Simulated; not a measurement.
# Al2C3: one candidate of a structure search, part 2 of 3

The task: take a trial cell of Al2C3 to zero force and stress.

DFT PBE, scalar-relativistic, plane waves, PAW. Earlier steps stand in the parts before.

### Step 4. Rough relaxation on the coarse mesh

File input.yaml:

```yaml
crystal:
  lattice:
    - [4.40424009, 0.0, 0.0]
    - [0.0, 4.40424009, 0.0]
    - [0.0, 0.0, 4.40424009]
  atoms:
    - { symbol: Al, position: [0.5, 0.5, 0.5] }
    - { symbol: Al, position: [0.0, 0.0, 0.0] }
    - { symbol: C, position: [0.0, 0.5, 0.5] }
    - { symbol: C, position: [0.5, 0.0, 0.5] }
    - { symbol: C, position: [0.5, 0.5, 0.0] }
basis:
  ecutwfc: 420
kpoints:
  mp_grid: { grid: [4, 4, 4] }
hamiltonian:
  xc: pbe
scf:
  occupations: { method: gaussian, width: 0.1 }
  lower_state_search: "off"
output:
  forces: true
  stress: true
  eigenvalues: true
relax:
  adjacent_minimum: "off"
  f_tol: 0.04
  max_steps: 70
  cell: { stress_tol: 0.4 }
```

Command:

```sh
$ dft run input.yaml --threads 1 --pin off --max-ram 2560MiB --backend cpu --events-out ev --progress --plain --runs-dir out
```

Standard output:

```text
Warning: RAYON_NUM_THREADS=1 ignored (pool sized by the plan → 1); use --threads N
Engine: dft, x86_64-unknown-linux-gnu
Pseudopotentials: kind: paw
Pseudopotential: Al, paw, valence charge 3, recommended cutoff 420 eV (normal), Al.paw
Pseudopotential: C, paw, valence charge 4, recommended cutoff 420 eV (normal), C.paw
Functional definition: PBE
  parameter kappa = 0.804
  parameter beta = 0.06672455060314922
  exchange = pbe_x(kappa = kappa, mu = beta*pi^2/3)
  correlation = pbe_c(beta = beta)
Crystal: 5 atoms, lattice volume = 85.431 Å³
Basis set: ecut = 420 eV, 1743 PW (Γ), exchange–correlation on 60×60×60 points (8 copies of the dense FFT grid, shifted against one another)
Bands: 14, of which v1, the nominal top of the filled ones, is band 9 counted from 1 (8 counted from 0)
Symmetry: 48 space group operations
Space group: Pm-3m (ITA 221), of the structure as read, at distance tolerance 4.4e-5 Å
k-points: 10 of 64
Non-local potential: Al, projectors of the file, l = 0: 2, l = 1: 2, l = 2: 1
Non-local potential: C, projectors of the file, l = 0: 2, l = 1: 2, l = 2: 1
PAW form: soft (Blöchl's): semilocal exchange-correlation on the pseudo side does not see the compensation charge
PAW one-centre angular grid: Al, 110 points (default); XC on 64 Gauss nodes
PAW one-centre angular grid: C, 110 points (default); XC on 64 Gauss nodes
Initial density: superposition of atomic densities (neutral atoms: chi_scale 0, normalization atom), corrected by the library's trained network
Initial wavefunctions: pseudopotential atomic-orbital guess
Functional: x = pbe(κ = 0.804, μ = 0.2195149727645171), c = pbe(β = 0.06672455060314922)
SCF iter   1: F=—  HF=-1814.758887 eV  |F-HF|=—  |Δ(HF+E_count)|=         —  Δρ=4.77e-3  dr2=3.83e-2  ethr=1.77e-3  ⟨swp⟩=5.8  Hψ=797  notcnv=0
preconditioner: auto → Kerker (q_TF=auto, 2.105 Å⁻¹)  [metal: Δε(μ)=0.047 eV  Ē_g=6.114 eV  σ=0.100 eV  W_gap=0.25  n_scr=18 (ndim 8)  ℏωp=17.0 eV  f_vac=0.000  D(μ)=4.74/eV (n_scr^D=32)]
SCF iter   2: F=—  HF=-1814.752012 eV  |F-HF|=—  |Δ(HF+E_count)|=   6.87e-3  Δρ=2.60e-3  dr2=1.49e-2  ethr=2.13e-4  ⟨swp⟩=1.0  Hψ=220  notcnv=0
SCF iter   3: F=—  HF=-1814.748134 eV  |F-HF|=—  |Δ(HF+E_count)|=   3.88e-3  Δρ=4.96e-4  dr2=2.65e-4  ethr=8.26e-5  ⟨swp⟩=2.8  Hψ=234  notcnv=0
SCF iter   4: F=—  HF=-1814.748097 eV  |F-HF|=—  |Δ(HF+E_count)|=   3.70e-5  Δρ=1.24e-4  dr2=2.15e-5  ethr=1.47e-6  ⟨swp⟩=1.7  Hψ=177  notcnv=0
SCF iter   5: F=—  HF=-1814.748218 eV  |F-HF|=—  |Δ(HF+E_count)|=   1.21e-4  Δρ=2.55e-5  dr2=6.25e-7  ethr=1.19e-7  ⟨swp⟩=2.3  Hψ=228  notcnv=0
SCF iter   6: F=-1814.748219 eV  HF=-1814.748219 eV  |F-HF|=1.42e-8  |Δ(HF+E_count)|=   4.90e-7  Δρ=5.44e-6  dr2=3.72e-8  ethr=5.56e-10  ⟨swp⟩=5.8  Hψ=622  notcnv=0
SCF 1 converged in 6 iterations: F = -1814.748219 eV  dr2 = 3.72e-8
relax step   1: F+E_penalty+E_count = -1814.74821868 eV  Δ(F+E_penalty+E_count) = +0.000e0 eV  max|allowed force component| = 3.185e-30 eV/Å  Δτ_max = 0.0000 Å  P = -20.424 GPa  Ω = 85.431 Å³  (6 SCF iters, dr2 threshold 1.00e-7 eV, accepted)
Crystal: 5 atoms, lattice volume = 73.535 Å³
Basis set: ecut = 420 eV, 1419 PW (Γ), exchange–correlation on 60×60×60 points (8 copies of the dense FFT grid, shifted against one another)
Initial density: handed on by an earlier stage of this run
Initial wavefunctions: those handed on with the density
iter 1 solved again at ethr=1.45e-3 eV; its pass at ethr=3.10e-3 eV (dr2=2.61e-1 eV) is discarded
SCF iter   1: F=—  HF=-1816.233941 eV  |F-HF|=—  |Δ(HF+E_count)|=         —  Δρ=1.31e-2  dr2=2.64e-1  ethr=1.45e-3  ⟨swp⟩=1.0  Hψ=1043  notcnv=0
preconditioner: auto → Resta (q_TF=auto, 2.158 Å⁻¹)  ε∞=8.6  [insulator: Δε(μ)=0.125 eV  Ē_g=6.682 eV  σ=0.100 eV  W_gap=0.58  n_scr=18 (ndim 8)  ℏωp=18.4 eV  f_vac=0.000  D(μ)=3.19/eV (n_scr^D=26)  ε∞_Penn≈8.6]
SCF iter   2: F=—  HF=-1816.172961 eV  |F-HF|=—  |Δ(HF+E_count)|=   6.10e-2  Δρ=6.00e-3  dr2=7.09e-2  ethr=1.45e-3  ⟨swp⟩=1.6  Hψ=151  notcnv=0
SCF iter   3: F=—  HF=-1816.151210 eV  |F-HF|=—  |Δ(HF+E_count)|=   2.18e-2  Δρ=9.23e-4  dr2=1.16e-3  ethr=3.94e-4  ⟨swp⟩=2.1  Hψ=228  notcnv=0
SCF iter   4: F=—  HF=-1816.150869 eV  |F-HF|=—  |Δ(HF+E_count)|=   3.41e-4  Δρ=1.79e-4  dr2=4.04e-5  ethr=6.42e-6  ⟨swp⟩=2.4  Hψ=248  notcnv=0
SCF iter   5: F=—  HF=-1816.151131 eV  |F-HF|=—  |Δ(HF+E_count)|=   2.62e-4  Δρ=3.42e-5  dr2=5.96e-7  ethr=2.24e-7  ⟨swp⟩=2.2  Hψ=210  notcnv=0
SCF iter   6: F=-1816.151131 eV  HF=-1816.151131 eV  |F-HF|=2.31e-9  |Δ(HF+E_count)|=   1.93e-7  Δρ=3.96e-6  dr2=1.04e-8  ethr=2.78e-9  ⟨swp⟩=5.0  Hψ=581  notcnv=0
SCF 2 converged in 6 iterations: F = -1816.151131 eV  dr2 = 1.04e-8
relax step   2: F+E_penalty+E_count = -1816.15113112 eV  Δ(F+E_penalty+E_count) = -1.403e0 eV  max|allowed force component| = 6.130e-31 eV/Å  Δτ_max = 0.0000 Å  P = -16.121 GPa  Ω = 73.535 Å³  energy of the carried Pulay correction = +1.267e-2 eV  (6 SCF iters, dr2 threshold 5.00e-7 eV, accepted)
Crystal: 5 atoms, lattice volume = 62.799 Å³
Basis set: ecut = 420 eV, 1237 PW (Γ), exchange–correlation on 60×60×60 points (8 copies of the dense FFT grid, shifted against one another)
iter 1 solved again at ethr=1.89e-3 eV; its pass at ethr=3.10e-3 eV (dr2=3.40e-1 eV) is discarded
SCF iter   1: F=—  HF=-1817.042511 eV  |F-HF|=—  |Δ(HF+E_count)|=         —  Δρ=1.70e-2  dr2=3.43e-1  ethr=1.89e-3  ⟨swp⟩=1.0  Hψ=1034  notcnv=0
preconditioner: auto → none  [insulator: Δε(μ)=0.236 eV  Ē_g=7.346 eV  σ=0.100 eV  W_gap=0.79  n_scr=6 (ndim 8)  ℏωp=19.9 eV  f_vac=0.000  D(μ)=2.28/eV (n_scr^D=18)  ε∞_Penn≈8.3]
SCF iter   2: F=—  HF=-1816.945572 eV  |F-HF|=—  |Δ(HF+E_count)|=   9.69e-2  Δρ=4.80e-3  dr2=2.84e-2  ethr=1.89e-3  ⟨swp⟩=2.7  Hψ=246  notcnv=0
SCF iter   3: F=—  HF=-1816.936612 eV  |F-HF|=—  |Δ(HF+E_count)|=   8.96e-3  Δρ=1.11e-3  dr2=9.99e-4  ethr=1.58e-4  ⟨swp⟩=1.5  Hψ=221  notcnv=0
SCF iter   4: F=—  HF=-1816.936354 eV  |F-HF|=—  |Δ(HF+E_count)|=   2.58e-4  Δρ=1.93e-4  dr2=2.33e-5  ethr=5.55e-6  ⟨swp⟩=2.5  Hψ=195  notcnv=0
SCF iter   5: F=—  HF=-1816.936723 eV  |F-HF|=—  |Δ(HF+E_count)|=   3.69e-4  Δρ=5.47e-5  dr2=7.29e-7  ethr=1.30e-7  ⟨swp⟩=2.1  Hψ=220  notcnv=0
SCF iter   6: F=-1816.936724 eV  HF=-1816.936724 eV  |F-HF|=7.53e-9  |Δ(HF+E_count)|=   7.62e-7  Δρ=7.46e-6  dr2=1.88e-8  ethr=2.78e-9  ⟨swp⟩=6.0  Hψ=624  notcnv=0
SCF 3 converged in 6 iterations: F = -1816.936724 eV  dr2 = 1.88e-8
relax step   3: F+E_penalty+E_count = -1816.93672361 eV  Δ(F+E_penalty+E_count) = -7.856e-1 eV  max|allowed force component| = 5.706e-30 eV/Å  Δτ_max = 0.0000 Å  P = -5.349 GPa  Ω = 62.799 Å³  energy of the carried Pulay correction = +2.587e-2 eV  (6 SCF iters, dr2 threshold 5.00e-7 eV, accepted)
Crystal: 5 atoms, lattice volume = 59.112 Å³
Basis set: ecut = 420 eV, 1189 PW (Γ), exchange–correlation on 60×60×60 points (8 copies of the dense FFT grid, shifted against one another)
iter 1 solved again at ethr=3.29e-4 eV; its pass at ethr=3.10e-3 eV (dr2=5.92e-2 eV) is discarded
SCF iter   1: F=—  HF=-1817.011827 eV  |F-HF|=—  |Δ(HF+E_count)|=         —  Δρ=7.51e-3  dr2=6.00e-2  ethr=3.29e-4  ⟨swp⟩=1.0  Hψ=933  notcnv=0
preconditioner: auto → none  [insulator: Δε(μ)=0.171 eV  Ē_g=7.577 eV  σ=0.100 eV  W_gap=0.72  n_scr=6 (ndim 8)  ℏωp=20.5 eV  f_vac=0.000  D(μ)=2.45/eV (n_scr^D=18)  ε∞_Penn≈8.3]
SCF iter   2: F=—  HF=-1816.993786 eV  |F-HF|=—  |Δ(HF+E_count)|=   1.80e-2  Δρ=1.60e-3  dr2=1.94e-3  ethr=3.29e-4  ⟨swp⟩=2.7  Hψ=220  notcnv=0
SCF iter   3: F=—  HF=-1816.993055 eV  |F-HF|=—  |Δ(HF+E_count)|=   7.31e-4  Δρ=4.47e-4  dr2=1.22e-4  ethr=1.08e-5  ⟨swp⟩=2.5  Hψ=231  notcnv=0
SCF iter   4: F=—  HF=-1816.993353 eV  |F-HF|=—  |Δ(HF+E_count)|=   2.98e-4  Δρ=8.69e-5  dr2=3.08e-6  ethr=6.78e-7  ⟨swp⟩=2.7  Hψ=215  notcnv=0
iter 5 did not close the SCF: its close was put off for the readings that it lacked (scf_convergence_deferred on its scf_iter line)
SCF iter   5: F=-1816.993352 eV  HF=-1816.993352 eV  |F-HF|=2.78e-8  |Δ(HF+E_count)|=   5.26e-7  Δρ=1.56e-5  dr2=5.94e-8  ethr=1.71e-8  ⟨swp⟩=2.9  Hψ=230  notcnv=0
SCF iter   6: F=-1816.993352 eV  HF=-1816.993352 eV  |F-HF|=2.59e-11  |Δ(HF+E_count)|=   3.55e-8  Δρ=9.50e-7  dr2=4.07e-10  ethr=3.30e-10  ⟨swp⟩=1.9  Hψ=439  notcnv=0
SCF 4 converged in 6 iterations: F = -1816.993352 eV  dr2 = 4.07e-10
relax step   4: F+E_penalty+E_count = -1816.99335249 eV  Δ(F+E_penalty+E_count) = -5.663e-2 eV  max|allowed force component| = 2.498e-30 eV/Å  Δτ_max = 0.0000 Å  P = +1.193 GPa  Ω = 59.112 Å³  energy of the carried Pulay correction = +3.085e-2 eV  (6 SCF iters, dr2 threshold 5.00e-7 eV, accepted)
Crystal: 5 atoms, lattice volume = 59.704 Å³
iter 1 solved again at ethr=9.79e-6 eV; its pass at ethr=3.10e-3 eV (dr2=1.76e-3 eV) is discarded
SCF iter   1: F=—  HF=-1816.994932 eV  |F-HF|=—  |Δ(HF+E_count)|=         —  Δρ=1.31e-3  dr2=1.83e-3  ethr=9.79e-6  ⟨swp⟩=1.0  Hψ=824  notcnv=0
preconditioner: auto → none  [metal: Δε(μ)=0.097 eV  Ē_g=7.496 eV  σ=0.100 eV  W_gap=0.49  n_scr=6 (ndim 8)  ℏωp=20.4 eV  f_vac=0.000  D(μ)=2.96/eV (n_scr^D=26)]
SCF iter   2: F=—  HF=-1816.994393 eV  |F-HF|=—  |Δ(HF+E_count)|=   5.39e-4  Δρ=2.81e-4  dr2=5.51e-5  ethr=9.79e-6  ⟨swp⟩=2.7  Hψ=230  notcnv=0
SCF iter   3: F=—  HF=-1816.994730 eV  |F-HF|=—  |Δ(HF+E_count)|=   3.37e-4  Δρ=7.94e-5  dr2=3.83e-6  ethr=3.06e-7  ⟨swp⟩=2.7  Hψ=239  notcnv=0
iter 4 did not close the SCF: its close was put off for the readings that it lacked (scf_convergence_deferred on its scf_iter line)
SCF iter   4: F=-1816.994728 eV  HF=-1816.994728 eV  |F-HF|=4.50e-8  |Δ(HF+E_count)|=   2.03e-6  Δρ=1.67e-5  dr2=1.10e-7  ethr=2.13e-8  ⟨swp⟩=2.5  Hψ=212  notcnv=0
iter 5 did not close the SCF: its close was put off for the readings that it lacked (scf_convergence_deferred on its scf_iter line)
SCF iter   5: F=-1816.994728 eV  HF=-1816.994728 eV  |F-HF|=9.81e-10  |Δ(HF+E_count)|=   2.99e-8  Δρ=2.48e-6  dr2=1.45e-9  ethr=6.13e-10  ⟨swp⟩=2.2  Hψ=232  notcnv=0
SCF iter   6: F=-1816.994728 eV  HF=-1816.994728 eV  |F-HF|=2.05e-12  |Δ(HF+E_count)|=  9.87e-10  Δρ=1.25e-7  dr2=5.81e-12  ethr=8.04e-12  ⟨swp⟩=1.0  Hψ=404  notcnv=0
SCF 5 converged in 6 iterations: F = -1816.994728 eV  dr2 = 5.81e-12
relax step   5: F+E_penalty+E_count = -1816.99472830 eV  Δ(F+E_penalty+E_count) = -1.376e-3 eV  max|allowed force component| = 2.892e-30 eV/Å  Δτ_max = 0.0000 Å  P = +0.004 GPa  Ω = 59.704 Å³  energy of the carried Pulay correction = +3.004e-2 eV  (6 SCF iters, dr2 threshold 5.00e-7 eV, accepted)
Basis set: ecut = 420 eV, 1189 PW (Γ), exchange–correlation on 54×54×54 points (8 copies of the dense FFT grid, shifted against one another)
Initial wavefunctions: pseudopotential atomic-orbital guess (no wavefunctions were taken with the density)
iter 1 solved again at ethr=1.72e-7 eV; its pass at ethr=3.10e-3 eV (dr2=3.09e-5 eV) is discarded
SCF iter   1: F=—  HF=-1816.985764 eV  |F-HF|=—  |Δ(HF+E_count)|=         —  Δρ=4.61e-4  dr2=1.80e-5  ethr=1.72e-7  ⟨swp⟩=2.7  Hψ=1165  notcnv=0
preconditioner: auto → none  [insulator: Δε(μ)=0.110 eV  Ē_g=7.501 eV  σ=0.100 eV  W_gap=0.54  n_scr=6 (ndim 8)  ℏωp=20.4 eV  f_vac=0.000  D(μ)=2.84/eV (n_scr^D=26)  ε∞_Penn≈8.4]
SCF iter   2: F=—  HF=-1816.986605 eV  |F-HF|=—  |Δ(HF+E_count)|=   8.41e-4  Δρ=2.26e-4  dr2=3.44e-6  ethr=1.00e-7  ⟨swp⟩=2.1  Hψ=220  notcnv=0
SCF iter   3: F=—  HF=-1816.986625 eV  |F-HF|=—  |Δ(HF+E_count)|=   1.99e-5  Δρ=3.77e-5  dr2=1.43e-7  ethr=1.91e-8  ⟨swp⟩=2.1  Hψ=226  notcnv=0
SCF iter   4: F=—  HF=-1816.986626 eV  |F-HF|=—  |Δ(HF+E_count)|=   4.37e-7  Δρ=5.85e-6  dr2=1.09e-8  ethr=7.97e-10  ⟨swp⟩=2.1  Hψ=228  notcnv=0
iter 5 did not close the SCF: its close was put off for the readings that it lacked (scf_convergence_deferred on its scf_iter line)
SCF iter   5: F=-1816.986626 eV  HF=-1816.986626 eV  |F-HF|=7.06e-10  |Δ(HF+E_count)|=   2.18e-9  Δρ=1.85e-6  dr2=5.61e-10  ethr=6.05e-11  ⟨swp⟩=2.1  Hψ=227  notcnv=0
SCF iter   6: F=-1816.986626 eV  HF=-1816.986626 eV  |F-HF|=2.73e-12  |Δ(HF+E_count)|=  7.57e-10  Δρ=8.54e-8  dr2=4.18e-12  ethr=3.11e-12  ⟨swp⟩=1.6  Hψ=410  notcnv=0
SCF 6 converged in 6 iterations: F = -1816.986626 eV  dr2 = 4.18e-12
relax step   6: F+E_penalty+E_count = -1816.98662580 eV  Δ(F+E_penalty+E_count) = +8.102e-3 eV  max|allowed force component| = 3.070e-30 eV/Å  Δτ_max = 0.0000 Å  P = -0.219 GPa  Ω = 59.704 Å³  stress off target by 2.19e-1 GPa  SCF on the basis re-selected at this cell (its energy is not comparable with the rows above)  (6 SCF iters)
basis re-selected at this cell: Δ(F+E_penalty+E_count) = +8.102e-3 eV, ΔP = -0.223 GPa vs the last step (what re-selecting the basis moved, of the pressure what is left beyond the Pulay correction that the steps carried, after the strain that the cell walked since its last selection, with what the two solves' SCF thresholds leave and, on support functions, any second-order correction that the steps lacked; it is no measure of the basis error at this ecutwfc). The dense FFT grid was sized anew with the basis: this SCF ran on 27×27×27 points, the steps before it on 30×30×30, so part of this shift can come from that change (see relax.cell in the input reference). This SCF's stress stands 2.19e-1 GPa from its target on what of the cell is left free (relax.cell.stress_tol is 4.00e-1 GPa) and its largest allowed force component is 3.07e-30 eV/Å (relax.f_tol is 4.00e-2 eV/Å): within both
SCF converged after 6 iterations
Free energy (F): -1816.986626 eV
Harris-Foulkes:  -1816.986626 eV  (|F-HF|=2.73e-12)
Internal energy: -1816.972412 eV  (E = F + TS)
E sigma→0 (E₀):  -1816.979519 eV
Entropy (-TS):   -0.014214 eV (-2.843 meV/atom)
Fermi energy:    6.746020 eV
--- Per-component energies (eV) ---
  E_band       = 26.437220
  E_kinetic    = 289.674683
  E_local      = -284.791083  (includes V_loc(G=0)·N_el)
  E_nonlocal   = 105.357649
  E_hartree    = 83.481290
  E_xc         = -217.931484
  E_vxc        = -228.811782  (∫ρ·V_xc dr)
  E_paw        = -1228.210878  (= ΣΔE_a)
  E_vpaw       = -21.954828  (= ΣTr[D̂ρ^β])
  E_aug_tail   = 0.000006  (compensation charges beyond the density's cutoff)
  E_ewald      = -564.552594
  E_smearing   = -0.014214  (= −TS)
  E_closure    = -0.000000  (closes the sum)
  Σ components = -1816.986626   (vs F -1816.986626, Δ=0.00e0)
--- Forces (eV/Å), atoms counted from 1 ---
  atom   1  Al     0.00000000    -0.00000000     0.00000000
  atom   2  Al    -0.00000000     0.00000000     0.00000000
  atom   3  C     -0.00000000    -0.00000000    -0.00000000
  atom   4  C      0.00000000     0.00000000     0.00000000
  atom   5  C     -0.00000000     0.00000000     0.00000000
  max |Σ_I F_I| component: 1.38e-30 eV/Å
--- Stress (GPa, compression-positive) ---
       -0.218941       0.000000      -0.000000
        0.000000      -0.218941       0.000000
       -0.000000       0.000000      -0.218941
  P = ⅓ Tr σ = -0.2189 GPa (-2.189 kbar)
--- Band table (eV; the first three rows and the last of 10) ---
  k-point 0: bands = ["-6.9451", "-1.2198", "-1.2198", "1.9516", "1.9516", "1.9516", "5.3515", "7.5937", "7.5937", "7.5937", "7.8543", "7.8543", "7.8543", "14.5085"]
  k-point 1: bands = ["-6.4869", "-2.6675", "-1.1069", "2.3390", "2.3390", "2.7323", "5.8246", "6.5097", "6.5097", "6.8221", "7.8934", "7.8934", "7.9144", "13.0478"]
  k-point 2: bands = ["-5.6076", "-4.2172", "-0.9852", "2.9477", "2.9477", "3.7501", "4.8179", "5.2914", "5.2914", "6.1873", "8.0538", "8.0538", "10.2042", "10.7446"]
  k-point 9: bands = ["-2.9966", "-2.9966", "-2.9966", "-0.7680", "2.0154", "2.0154", "2.0154", "4.4761", "7.4224", "7.4224", "9.6588", "9.6588", "9.6588", "15.2139"]
--- Relaxed structure (5 steps of the walk, 5 accepted, 1 SCFs on fresh bases) ---
  F+E_penalty+E_count = -1816.98662580 eV   max|allowed force component| = 3.070e-30 eV/Å   (the final SCF, on the basis selected at the relaxed cell)
  cell:  # Å, volume = 59.7041 Å³
    - [3.908421844083853, 2.006177025403371e-34, -1.5728427879162425e-33]
    - [-1.3401262529694514e-33, 3.9084218440838536, 0.0]
    - [-1.3160521286646111e-33, 0.0, 3.908421844083854]
  atoms:
    - { symbol: Al, position: [0.5, 0.5, 0.49999999999999994] }
    - { symbol: Al, position: [1.3779188640821708e-36, -1.002122810224947e-36, -4.327348498719253e-37] }
    - { symbol: C, position: [-9.565717734017958e-37, 0.5, 0.49999999999999994] }
    - { symbol: C, position: [0.5, 9.337962549797374e-37, 0.49999999999999994] }
    - { symbol: C, position: [0.5, 0.5, 1.3665311048619687e-37] }
```

Run time: 9.4 s. Hardware: 1 thread of Intel Xeon at 2.70GHz, shared host; peak memory 0.33 GiB.

The steps of the relaxation:

```csv
step,energy from step 1 (eV/cell),largest force component (eV/Å),pressure (GPa),volume (Å³)
1,0.0000,0.0000,-20.42,85.43
2,-1.4029,0.0000,-16.12,73.54
3,-2.1885,0.0000,-5.35,62.80
4,-2.2451,0.0000,1.19,59.11
5,-2.2465,0.0000,0.00,59.70
6,-2.2384,0.0000,-0.22,59.70
```

Step 1 is the start. Step 6 repeats the geometry before it on a plane-wave basis chosen anew for that cell, so its energy need not be comparable with the rows above.

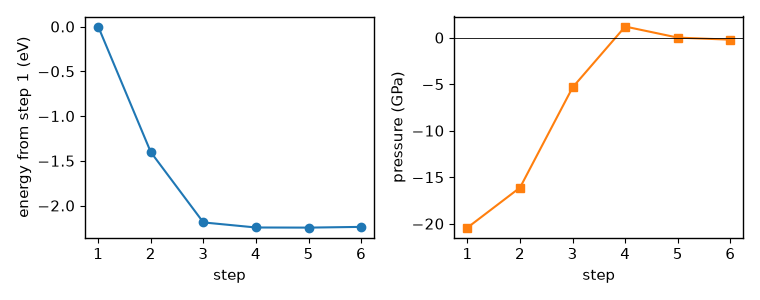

Energy and pressure along the relaxation.

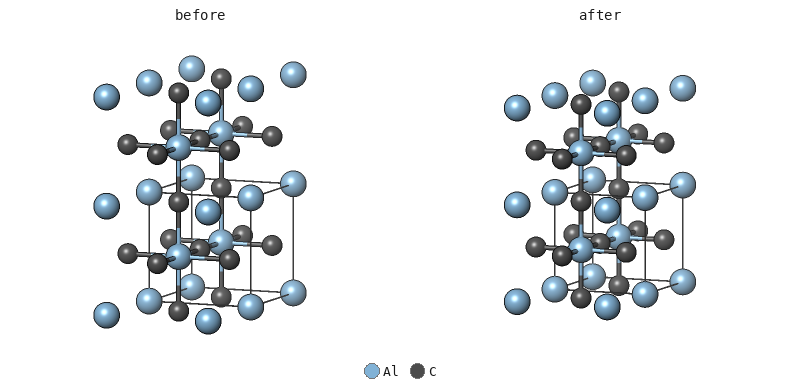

Before and after, at one scale.

|  | before | after | change |
| --- | --- | --- | --- |
| a (Å) | 4.404 | 3.908 | -11.3 % |
| b (Å) | 4.404 | 3.908 | -11.3 % |
| c (Å) | 4.404 | 3.908 | -11.3 % |
| volume (Å³/atom) | 17.09 | 11.94 | -30.1 % |
| shortest distance (Å) | 2.202 | 1.954 | -11.3 % |
| space group (0.01 Å) | Pm-3m | Pm-3m | same |

Forces and stress were held to the start's 48 operations: a distortion of lower symmetry was not tested.

### Step 5. Spin check on a coarse mesh

File input.yaml:

```yaml
crystal:
  lattice:
    - [3.9084218441, 0.0, 0.0]
    - [0.0, 3.9084218441, 0.0]
    - [0.0, 0.0, 3.9084218441]
  atoms:
    - { symbol: Al, position: [0.5, 0.5, 0.5] }
    - { symbol: Al, position: [0.0, 0.0, 0.0] }
    - { symbol: C, position: [0.0, 0.5, 0.5], spin: 1.0 }
    - { symbol: C, position: [0.5, 0.0, 0.5], spin: 1.0 }
    - { symbol: C, position: [0.5, 0.5, 0.0], spin: 1.0 }
basis:
  ecutwfc: 420
kpoints:
  mp_grid: { grid: [4, 4, 4] }
hamiltonian:
  xc: pbe
scf:
  occupations: { method: gaussian, width: 0.1 }
  lower_state_search: "off"
output:
  forces: true
  stress: true
  eigenvalues: true
  populations: true
magnetization:
  spin_polarized: true
```

Command:

```sh
$ dft run input.yaml --threads 1 --pin off --max-ram 2560MiB --backend cpu --events-out ev --progress --plain --runs-dir out
```

Standard output, cut to the lines that bear on the results:

```text
[...]
SCF converged after 21 iterations
Magnetization: 0.0001 μB (9.0000 up, 9.0000 down)
Absolute magnetization: 0.0001 μB (∫|ρ↑−ρ↓|, with the PAW one-centre terms)
Spin contamination: 0.0000 ħ² per cell (⟨S²⟩ above its minimum at these occupations)
[...]
  k-point 0 ↑: bands = ["-6.9451", "-1.2199", "-1.2199", "1.9516", "1.9516", "1.9516", "5.3515", "7.5937", "7.5937", "7.5937", "7.8543", "7.8543", "7.8543", "14.5085", "14.5085", "15.2056"]
[...]
--- Löwdin populations: 5 sites ---
  site symbol       q [e]    m [muB]
     0     Al      2.2112     0.0000
     1     Al      2.1588    -0.0000
     2      C      4.4905     0.0000
     3      C      4.4905     0.0000
     4      C      4.4905     0.0000
  spilling = 0.008798 (of n_electrons = 18.000000)
```

It took 4.8 s on 1 thread of Intel Xeon at 2.70GHz, shared host; peak memory 0.3 GiB.

By site:

| atom | Löwdin electrons |
| --- | --- |
| Al1 | 2.21 |
| Al2 | 2.16 |
| C3 | 4.49 |
| C4 | 4.49 |
| C5 | 4.49 |

The Löwdin counts miss 0.16 of the 18 electrons, which the atomic orbitals do not span, so they are no charges.

The same cell is solved with trial moments on C. The largest site moment that stays is 0.00 μB and the cell's total 0.00 μB. The workflow keeps spin only above 0.25 μB on a site, so the next run goes without spin.

[end of part 2 of 3]
